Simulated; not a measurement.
Geometry relaxation, with input and output: AlAsC (part 1 of 2)

AlAsC (slab, 3 atoms in the cell), computed with DFT PBE+D3(BJ), scalar-relativistic, plane waves, PAW, PAW set soft_1, spin-polarised.

The input holds or restrains some coordinates. Forces given for the steps count only the free coordinates. Figures and captions count atoms from 1; the log counts them from 0 in places.

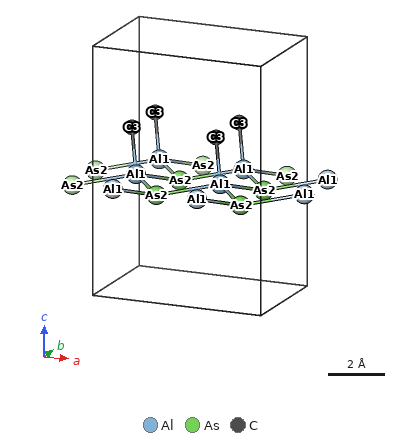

Fig. 1: The starting structure (ball-and-stick view of the 2 × 2 repeat of the cell, with the vacuum cut short, seen slightly off an axis; neighbours outside the cell are drawn fainter; atoms are numbered from 1 in the order of the input). An atom can appear more than once, as a periodic image.

**Summary**

| quantity | value |
| --- | --- |
| outcome | converged under the restraints of the input |
| electrons treated | 22 |
| free energy | −5639.1785 eV |
| work function, top face | 6.24 eV |
| work function, bottom face | 4.78 eV |
| Fermi energy | −2.675 eV |
| gap on the k-point mesh | none (metallic) |
| net moment of the cell | 1.68 μB |
| integrated absolute moment | 1.82 μB |
| final volume | 225.37 Å³ |
| work function (upper face) | 6.24 eV |
| largest force (length of the vector) at the end, held atoms and coordinates included | 0.879 eV/Å |
| hardware | 1 thread of AMD EPYC (Zen 5), 64 GiB of memory available, shared host |
| wall time | 37 s |
| peak memory | 0.66 GiB |

**Input file**
```yaml
crystal:
  lattice:
    - [4.0381638196, 0.0, 0.0]
    - [-2.0190819098, 3.4971524524, 0.0]
    - [0.0, 0.0, 15.95863871]
  atoms:
    - { symbol: Al, position: [0.3333333333, 0.6666666667, 0.2793871577] }
    - { symbol: As, position: [0.6666666667, 0.3333333333, 0.2506479451] }
    - { symbol: C, position: [1.2222222222, 0.8888888889, 0.3752346128], spin: 2.0 }
basis:
  ecutwfc: 420
kpoints:
  mp_grid: { grid: [9, 9, 1] }
hamiltonian:
  xc: pbe
  pseudopotentials: { kind: paw, paw: { folder: soft_1 } }
  dispersion: d3bj
scf:
  occupations: { method: gaussian, width: 0.05 }
output:
  forces: true
  eigenvalues: true
  populations: true
magnetization:
  spin_polarized: true
relax:
  adjacent_minimum: "off"
  f_tol: 0.025
  max_steps: 16
  constraints: [{ sites: [0, 1] }, { sites: [2], fix: xy }]
efield:
  axis: 3
  dipole_correction: true
  ramp_width: 0.04
```

Launch command:
```bash
dft run input.yaml --threads 1 --pin off --max-ram 3072MiB --backend cpu --events-out ev --progress --plain --runs-dir out
```

**What the program printed**
```
Engine: dft, x86_64-unknown-linux-gnu
Pseudopotentials: kind: paw
Pseudopotential: Al, paw, valence charge 3, recommended cutoff 420 eV (normal), [file]
Pseudopotential: As, paw, valence charge 15, recommended cutoff 420 eV (normal), [file]
Pseudopotential: C, paw, valence charge 4, recommended cutoff 420 eV (normal), [file]
Functional definition: PBE
  parameter kappa = 0.804
  parameter beta = 0.06672455060314922
  exchange = pbe_x(kappa = kappa, mu = beta*pi^2/3)
  correlation = pbe_c(beta = beta)
Crystal: 3 atoms, lattice volume = 225.369 Å³
Basis set: ecut = 420 eV, 4409 PW (Γ), exchange–correlation on 54×54×216 points (8 copies of the dense FFT grid, shifted against one another)
Bands: 16, of which v1, the nominal top of the filled ones, is band 11 counted from 1 (10 counted from 0)
Symmetry: 1 space group operations
k-points: 41 of 81 (time reversal used)
Non-local potential: Al, projectors of the file, l = 0: 2, l = 1: 2, l = 2: 1
Non-local potential: As, projectors of the file, l = 0: 2, l = 1: 2, l = 2: 3, l = 3: 1
Non-local potential: C, projectors of the file, l = 0: 2, l = 1: 2, l = 2: 1
PAW form: soft (Blöchl's): semilocal exchange-correlation on the pseudo side does not see the compensation charge
PAW one-centre angular grid: Al, 110 points (default); XC on 64 Gauss nodes
PAW one-centre angular grid: As, 590 points (default); XC on 64 Gauss nodes
PAW one-centre angular grid: C, 110 points (default); XC on 64 Gauss nodes
Initial density: superposition of atomic densities (neutral atoms: chi_scale 0, normalization atom)
Starting moments: Σ|m| = 2 μB on 1 of 3 sites
Initial wavefunctions: pseudopotential atomic-orbital guess
Functional: x = pbe(κ = 0.804, μ = 0.2195149727645171), c = pbe(β = 0.06672455060314922)
SCF iter   1: F=—  HF=-5639.589039 eV  |F-HF|=—  |Δ(HF+E_count)|=         —  Δρ=1.42e-2 (↑1.42e-2 ↓1.34e-2)  dr2=3.23e0  dr2_m=4.69e-2  M=1.854 μB ∫|m|=2.080 μB  β_m=0.30  ethr=3.10e-3  p=0.000 e·Å  D=2.64e-7 V/Å  ΔV_dip=-0.00 eV  dr2_dipole=4.31e-1  V_vac-E_F(+/−)=6.98/6.98 eV  ⟨swp⟩=7.2  Hψ=8649  notcnv=0
efield: sawtooth ramp at fractional position 0.7929 (placed from the atoms, in the widest stretch of the axis that holds none; the zero of the levels goes with the place), width 0.0400; the density the first Hamiltonian is built on has a dipole p = 0.000 e·Å; the dipole correction subtracts the counter field D = 2.64e-7 V/Å, which shifts the + side's vacuum level by -0.00 eV against the − side's; the planar-averaged density in the ramp window peaks in size at 3.4e-7 e/Å³
preconditioner: auto → LDOS  [metal: Δε(μ)=0.017 eV  Ē_g=8.761 eV  σ=0.050 eV  W_gap=0.18  n_scr=26 (ndim 8)  ℏωp=8.6 eV  f_vac=0.637  D(μ)=2.84/eV (n_scr^D=6)]
spin=Collinear: LDOS preconditioning applied to the charge; magnetization (m = ρ↑ − ρ↓) channel mixes plain (no charge-response kernel on spin).
SCF iter   2: F=—  HF=-5639.392732 eV  |F-HF|=—  |Δ(HF+E_count)|=   1.96e-1  Δρ=1.05e-2 (↑1.05e-2 ↓9.97e-3)  dr2=1.83e0  dr2_m=3.03e-2  M=1.768 μB ∫|m|=2.007 μB  β_m=0.30  ethr=3.10e-3  p=-0.030 e·Å  D=-2.43e-2 V/Å  ΔV_dip=0.39 eV  dr2_dipole=2.54e-1  V_vac-E_F(+/−)=6.87/6.48 eV  ⟨swp⟩=2.0  Hψ=2306  notcnv=0  defer=62  κ⁻¹=1.0e0(r=1)
SCF iter   3: F=—  HF=-5639.119842 eV  |F-HF|=—  |Δ(HF+E_count)|=   2.73e-1  Δρ=5.70e-3 (↑5.70e-3 ↓4.91e-3)  dr2=1.41e-1  dr2_m=2.44e-2  M=1.704 μB ∫|m|=1.909 μB  β_m=0.30  ethr=3.10e-3  p=-0.114 e·Å  D=-9.12e-2 V/Å  ΔV_dip=1.46 eV  dr2_dipole=3.47e-3  V_vac-E_F(+/−)=6.47/5.01 eV  ⟨swp⟩=3.2  Hψ=2853  notcnv=0  defer=62  κ⁻¹=1.5e-3(r=2)
SCF iter   4: F=—  HF=-5639.138692 eV  |F-HF|=—  |Δ(HF+E_count)|=   1.89e-2  Δρ=3.58e-3 (↑2.52e-3 ↓3.58e-3)  dr2=5.60e-2  dr2_m=1.35e-2  M=1.697 μB ∫|m|=1.897 μB  β_m=0.30  ethr=6.39e-4  p=-0.112 e·Å  D=-9.02e-2 V/Å  ΔV_dip=1.44 eV  dr2_dipole=6.35e-3  V_vac-E_F(+/−)=6.37/4.94 eV  ⟨swp⟩=2.2  Hψ=2269  notcnv=0  defer=64  κ⁻¹=6.9e-4(r=3)
SCF iter   5: F=—  HF=-5639.149405 eV  |F-HF|=—  |Δ(HF+E_count)|=   1.07e-2  Δρ=2.84e-3 (↑2.05e-3 ↓2.84e-3)  dr2=1.47e-2  dr2_m=9.42e-3  M=1.683 μB ∫|m|=1.871 μB  β_m=0.30  ethr=2.55e-4  p=-0.123 e·Å  D=-9.84e-2 V/Å  ΔV_dip=1.57 eV  dr2_dipole=3.01e-4  V_vac-E_F(+/−)=6.26/4.69 eV  ⟨swp⟩=2.3  Hψ=1693  notcnv=0  defer=64  κ⁻¹=6.7e-4(r=4)
SCF iter   6: F=—  HF=-5639.157800 eV  |F-HF|=—  |Δ(HF+E_count)|=   8.39e-3  Δρ=1.92e-3 (↑1.87e-3 ↓1.92e-3)  dr2=2.98e-3  dr2_m=7.02e-3  M=1.665 μB ∫|m|=1.846 μB  β_m=0.30  ethr=6.69e-5  p=-0.119 e·Å  D=-9.56e-2 V/Å  ΔV_dip=1.53 eV  dr2_dipole=1.17e-7  V_vac-E_F(+/−)=6.22/4.69 eV  ⟨swp⟩=2.2  Hψ=2034  notcnv=0  defer=64  κ⁻¹=2.5e-5(r=5)
SCF iter   7: F=—  HF=-5639.162865 eV  |F-HF|=—  |Δ(HF+E_count)|=   5.07e-3  Δρ=1.58e-3 (↑1.50e-3 ↓1.58e-3)  dr2=1.17e-3  dr2_m=4.68e-3  M=1.663 μB ∫|m|=1.837 μB  β_m=0.30  ethr=1.35e-5  p=-0.114 e·Å  D=-9.15e-2 V/Å  ΔV_dip=1.46 eV  dr2_dipole=8.18e-5  V_vac-E_F(+/−)=6.22/4.76 eV  ⟨swp⟩=2.0  Hψ=2039  notcnv=0  defer=64  κ⁻¹=1.3e-5(r=6)
SCF iter   8: F=—  HF=-5639.166582 eV  |F-HF|=—  |Δ(HF+E_count)|=   3.72e-3  Δρ=1.34e-3 (↑1.34e-3 ↓1.18e-3)  dr2=1.87e-4  dr2_m=3.25e-3  M=1.658 μB ∫|m|=1.825 μB  β_m=0.30  ethr=5.30e-6  p=-0.114 e·Å  D=-9.12e-2 V/Å  ΔV_dip=1.46 eV  dr2_dipole=7.81e-7  V_vac-E_F(+/−)=6.22/4.77 eV  ⟨swp⟩=2.0  Hψ=1924  notcnv=0  defer=64  κ⁻¹=9.2e-6(r=7)
SCF iter   9: F=—  HF=-5639.168949 eV  |F-HF|=—  |Δ(HF+E_count)|=   2.37e-3  Δρ=1.02e-3 (↑1.00e-3 ↓1.02e-3)  dr2=5.86e-5  dr2_m=2.10e-3  M=1.657 μB ∫|m|=1.818 μB  β_m=1.20  ethr=8.48e-7  p=-0.112 e·Å  D=-9.03e-2 V/Å  ΔV_dip=1.44 eV  dr2_dipole=1.34e-5  V_vac-E_F(+/−)=6.23/4.79 eV  ⟨swp⟩=2.0  Hψ=1839  notcnv=0  defer=64
Mixer restart at iter 9: flushing history
spin-set hold released at iteration 9 (site moments contracting): the magnetisation degrees of freedom join the quasi-Newton model from the next iteration; the mixer history was flushed
SCF iter  10: F=—  HF=-5639.173296 eV  |F-HF|=—  |Δ(HF+E_count)|=   4.35e-3  Δρ=4.54e-4 (↑4.54e-4 ↓2.78e-4)  dr2=1.34e-4  dr2_m=2.61e-4  M=1.652 μB ∫|m|=1.792 μB  β_m=0.38  ethr=2.67e-7  p=-0.113 e·Å  D=-9.04e-2 V/Å  ΔV_dip=1.44 eV  dr2_dipole=2.68e-6  V_vac-E_F(+/−)=6.23/4.78 eV  ⟨swp⟩=3.2  Hψ=2577  notcnv=0  defer=64
density mixer auto → msr1: a metal under ldos (density of states about μ 1.01 of a free-electron gas's, 26 screened modes)
SCF iter  11: F=—  HF=-5639.173797 eV  |F-HF|=—  |Δ(HF+E_count)|=   5.01e-4  Δρ=2.82e-4 (↑2.82e-4 ↓1.51e-4)  dr2=1.49e-4  dr2_m=7.91e-5  M=1.648 μB ∫|m|=1.779 μB  β_m=0.69  ethr=2.67e-7  p=-0.113 e·Å  D=-9.06e-2 V/Å  ΔV_dip=1.45 eV  dr2_dipole=6.83e-6  V_vac-E_F(+/−)=6.23/4.78 eV  ⟨swp⟩=2.2  Hψ=1827  notcnv=0  defer=64
SCF iter  12: F=—  HF=-5639.174099 eV  |F-HF|=—  |Δ(HF+E_count)|=   3.02e-4  Δρ=1.55e-4 (↑1.55e-4 ↓8.57e-5)  dr2=6.58e-5  dr2_m=2.14e-5  M=1.641 μB ∫|m|=1.761 μB  β_m=0.84  ethr=2.67e-7  p=-0.113 e·Å  D=-9.08e-2 V/Å  ΔV_dip=1.45 eV  dr2_dipole=2.95e-6  V_vac-E_F(+/−)=6.23/4.78 eV  ⟨swp⟩=2.0  Hψ=1767  notcnv=0  defer=64
SCF iter  13: F=—  HF=-5639.174169 eV  |F-HF|=—  |Δ(HF+E_count)|=   6.95e-5  Δρ=6.88e-5 (↑6.88e-5 ↓4.87e-5)  dr2=2.31e-5  dr2_m=2.90e-6  M=1.633 μB ∫|m|=1.746 μB  β_m=0.89  ethr=2.67e-7  p=-0.114 e·Å  D=-9.12e-2 V/Å  ΔV_dip=1.46 eV  dr2_dipole=8.07e-7  V_vac-E_F(+/−)=6.23/4.78 eV  ⟨swp⟩=2.0  Hψ=1752  notcnv=0  defer=64
SCF iter  14: F=—  HF=-5639.174173 eV  |F-HF|=—  |Δ(HF+E_count)|=   4.84e-6  Δρ=2.82e-5 (↑2.82e-5 ↓2.13e-5)  dr2=2.60e-6  dr2_m=7.28e-7  M=1.627 μB ∫|m|=1.738 μB  β_m=0.95  ethr=7.10e-8  p=-0.114 e·Å  D=-9.15e-2 V/Å  ΔV_dip=1.46 eV  dr2_dipole=4.69e-12  V_vac-E_F(+/−)=6.24/4.78 eV  ⟨swp⟩=11.0  Hψ=7180  notcnv=0
SCF iter  15: F=-5639.174176 eV  HF=-5639.174176 eV  |F-HF|=1.12e-7  |Δ(HF+E_count)|=   2.66e-6  Δρ=1.28e-5 (↑7.79e-6 ↓1.28e-5)  dr2=8.28e-7  dr2_m=1.25e-7  M=1.626 μB ∫|m|=1.738 μB  ethr=1.18e-8  p=-0.114 e·Å  D=-9.16e-2 V/Å  ΔV_dip=1.46 eV  dr2_dipole=7.28e-8  V_vac-E_F(+/−)=6.24/4.78 eV  ⟨swp⟩=6.8  Hψ=5544  notcnv=0
SCF 1 converged in 15 iterations: F = -5639.174176 eV  dr2 = 8.28e-7
  greatest PAW one-centre occupation: 0.999 electrons in one spin orbital (limit 2), on the As atom at site 1 (counted from 0), in its partial waves of l = 2
relax step   1: F+E_penalty+E_count = -5639.17417599 eV  Δ(F+E_penalty+E_count) = +0.000e0 eV  max|allowed force component| = 2.392e-1 eV/Å  Δτ_max = 0.0000 Å  (15 SCF iters, dr2 threshold 1.56e-5 eV, accepted)
Initial density: handed on by an earlier stage of this run
Starting moments: Σ|m| = 2 μB on 1 of 3 sites; this step starts from the density that it was given
Initial wavefunctions: those handed on with the density
iter 1 solved again at ethr=5.18e-6 eV; its pass at ethr=3.10e-3 eV (dr2=1.14e-3 eV) is discarded
SCF iter   1: F=—  HF=-5639.176753 eV  |F-HF|=—  |Δ(HF+E_count)|=         —  Δρ=3.99e-4 (↑3.99e-4 ↓3.68e-4)  dr2=1.16e-3  dr2_m=1.35e-4  M=1.639 μB ∫|m|=1.752 μB  β_m=1.20  ethr=5.18e-6  p=-0.114 e·Å  D=-9.16e-2 V/Å  ΔV_dip=1.46 eV  dr2_dipole=1.03e-4  V_vac-E_F(+/−)=6.23/4.76 eV  ⟨swp⟩=1.0  Hψ=4628  notcnv=0  defer=56
efield: sawtooth ramp at fractional position 0.7929 (handed on by an earlier solve), width 0.0400; the density the first Hamiltonian is built on has a dipole p = -0.114 e·Å; the dipole correction subtracts the counter field D = -9.16e-2 V/Å, which shifts the + side's vacuum level by +1.46 eV against the − side's; the planar-averaged density in the ramp window peaks in size at 5.5e-7 e/Å³
preconditioner: auto → LDOS  [metal: Δε(μ)=0.014 eV  Ē_g=8.340 eV  σ=0.050 eV  W_gap=0.16  n_scr=26 (ndim 8)  ℏωp=8.6 eV  f_vac=0.655  D(μ)=3.73/eV (n_scr^D=8)]
spin=Collinear: LDOS preconditioning applied to the charge; magnetization (m = ρ↑ − ρ↓) channel mixes plain (no charge-response kernel on spin).
SCF iter   2: F=—  HF=-5639.176936 eV  |F-HF|=—  |Δ(HF+E_count)|=   1.84e-4  Δρ=2.77e-4 (↑1.80e-4 ↓2.77e-4)  dr2=6.89e-4  dr2_m=1.59e-5  M=1.647 μB ∫|m|=1.762 μB  β_m=0.39  ethr=5.18e-6  p=-0.114 e·Å  D=-9.16e-2 V/Å  ΔV_dip=1.46 eV  dr2_dipole=5.91e-5  V_vac-E_F(+/−)=6.23/4.77 eV  ⟨swp⟩=2.0  Hψ=1549  notcnv=0  defer=56
density mixer auto → msr1: a metal under ldos (density of states about μ 1.01 of a free-electron gas's, 26 screened modes)
SCF iter   3: F=—  HF=-5639.176791 eV  |F-HF|=—  |Δ(HF+E_count)|=   1.45e-4  Δρ=2.13e-4 (↑1.42e-4 ↓2.13e-4)  dr2=1.93e-4  dr2_m=4.30e-5  M=1.652 μB ∫|m|=1.769 μB  β_m=0.69  ethr=3.13e-6  p=-0.114 e·Å  D=-9.15e-2 V/Å  ΔV_dip=1.46 eV  dr2_dipole=1.54e-5  V_vac-E_F(+/−)=6.24/4.78 eV  ⟨swp⟩=1.5  Hψ=1416  notcnv=0  defer=56
SCF iter   4: F=—  HF=-5639.176875 eV  |F-HF|=—  |Δ(HF+E_count)|=   8.44e-5  Δρ=4.51e-5 (↑2.87e-5 ↓4.51e-5)  dr2=2.35e-5  dr2_m=7.55e-7  M=1.651 μB ∫|m|=1.769 μB  β_m=0.80  ethr=8.77e-7  p=-0.114 e·Å  D=-9.16e-2 V/Å  ΔV_dip=1.46 eV  dr2_dipole=2.66e-6  V_vac-E_F(+/−)=6.24/4.78 eV  ⟨swp⟩=2.0  Hψ=1669  notcnv=0  defer=56
SCF iter   5: F=-5639.176880 eV  HF=-5639.176881 eV  |F-HF|=1.48e-6  |Δ(HF+E_count)|=   5.88e-6  Δρ=1.40e-5 (↑9.70e-6 ↓1.40e-5)  dr2=2.43e-6  dr2_m=6.05e-8  M=1.652 μB ∫|m|=1.772 μB  ethr=1.63e-8  p=-0.114 e·Å  D=-9.16e-2 V/Å  ΔV_dip=1.46 eV  dr2_dipole=3.69e-7  V_vac-E_F(+/−)=6.24/4.78 eV  ⟨swp⟩=7.5  Hψ=6680  notcnv=0
SCF 2 converged in 5 iterations: F = -5639.176880 eV  dr2 = 2.43e-6
relax step   2: F+E_penalty+E_count = -5639.17687976 eV  Δ(F+E_penalty+E_count) = -2.704e-3 eV  max|allowed force component| = 1.521e-1 eV/Å  Δτ_max = 0.0137 Å  (5 SCF iters, dr2 threshold 3.58e-6 eV, accepted)
```
